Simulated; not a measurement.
System: C2HBSn (SMILES [BH]1[C]2=[C]=[Sn]12).

Input file:

```
crystal:
  periodic: [false, false, false]
  atoms:
    - {symbol: C, position_ang: [0.549780, -1.215419, -0.168169]}
    - {symbol: C, position_ang: [1.164558, -1.413097, -1.299683]}
    - {symbol: B, position_ang: [-0.089442, -0.376233, 0.842810]}
    - {symbol: Sn, position_ang: [0.678507, 0.937054, -0.980359]}
    - {symbol: H, position_ang: [-0.626962, -0.474436, 1.904211]}
basis:
  gaussian:
    orbitals: def2-TZVPD
hamiltonian:
  xc: pbe0
output:
  forces: true
  orbitals: {seedname: orbitals}
```

Run with:

```sh
dft run input.yaml --threads 1 --pin off --max-ram 2610MiB --events-out events.jsonl --progress --plain --runs-dir runs
```

Geometry: B3LYP-D3(BJ)/def2-SVP; core potentials replace the inner electrons of Sn.

Computed with isolated molecule in a Gaussian basis; Kohn-Sham density functional theory, functional PBE0.

Q: Predict the electron density and electron localisation function between the atoms.

A: C–C (1.30 Å): ρ is about 2.5 e/Å³ halfway; the ELF peaks at about 0.90 between the atoms; a multiple bond.
C–B (1.46 Å): the density is about 1.6 e/Å³ at the midpoint; the ELF peaks at about 0.95 between the atoms, as expected for localised, covalent bonding.
C–Sn (2.30 Å): the density is about 0.45 e/Å³ at the midpoint; the ELF peaks at about 0.60 in the valence shell of C, 0.7 Å from its nucleus, and drops to about 0.15 between the two atoms.
Sn–B (2.37 Å): the density is about 0.48 e/Å³ at the midpoint; the ELF peaks at about 0.80 in the valence shell of B, 0.8 Å from its nucleus, and drops to about 0.20 between the two atoms.

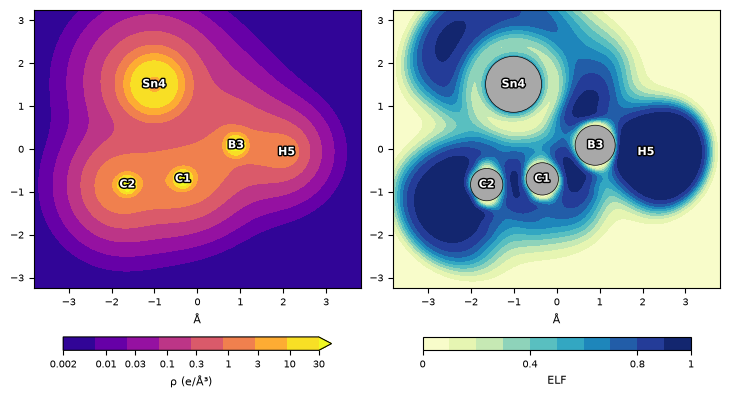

Computed electron density and electron localisation function on the molecular plane, in this order. Grey discs cover the atomic cores in the ELF map. 

The run behind this (5 atoms in its input) took 6.9 s of wall time on one thread of Arm Neoverse V2. The host was shared with other jobs. The program was a development build.
